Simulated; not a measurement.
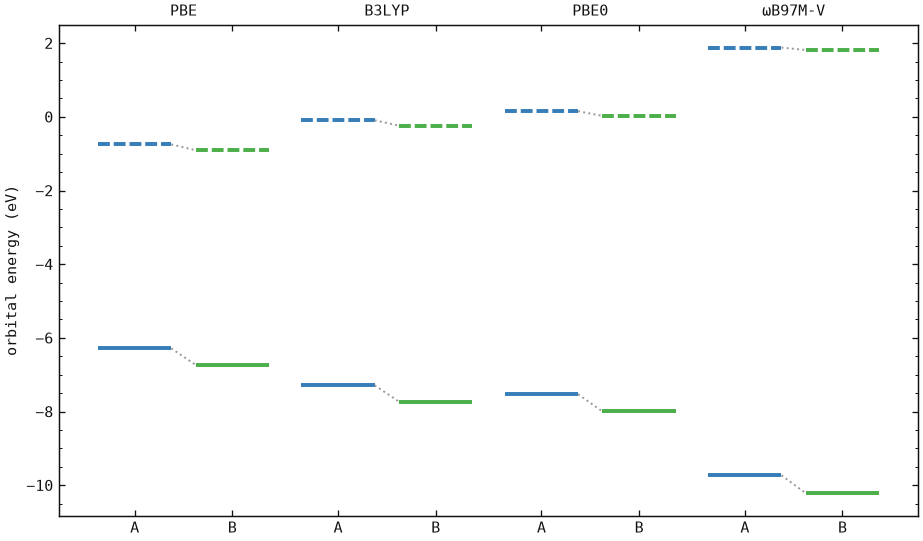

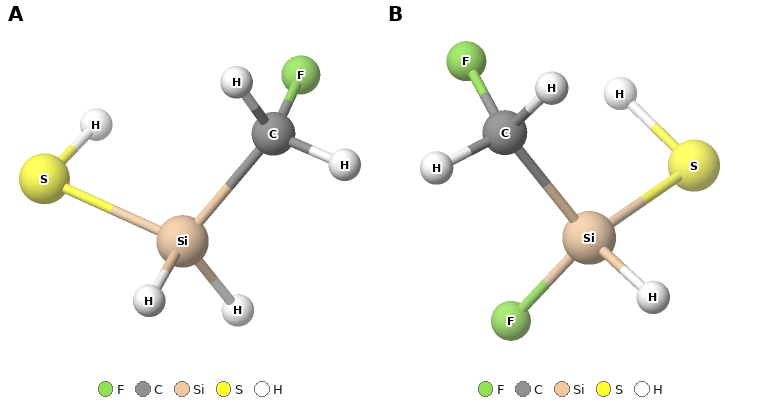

One change: A, CH₅FSSi (SMILES FC[SiH2]S), becomes B, CH₄F₂SSi (SMILES FC[Si@@H](F)S). H on Si is replaced by F. HOMO (solid) and LUMO (dashed) computed in def2-TZVPP at PBE0-D4/def2-TZVP geometries, both minima by their frequencies, gas phase. Empty levels above zero depend strongly on the basis.

> What does the change do to HOMO and LUMO?

PBE: the HOMO falls by 0.45 eV, the LUMO falls by 0.16 eV, and the separation goes from 5.54 to 5.83 eV. B3LYP: the HOMO falls by 0.45 eV, the LUMO falls by 0.15 eV, and the separation goes from 7.19 to 7.49 eV. PBE0: the HOMO falls by 0.47 eV, the LUMO falls by 0.13 eV, and the separation goes from 7.68 to 8.02 eV. ωB97M-V: the HOMO falls by 0.49 eV, the LUMO falls by 0.06 eV, and the separation goes from 11.61 to 12.03 eV.

> Do the functionals agree on the effect?

They agree on the direction for both levels; the HOMO shift lies between −0.49 and −0.45 eV and the LUMO shift between −0.16 and −0.06 eV, while the separations themselves differ by up to 6.2 eV between functionals.

Caveats: one conformer of each flexible molecule.
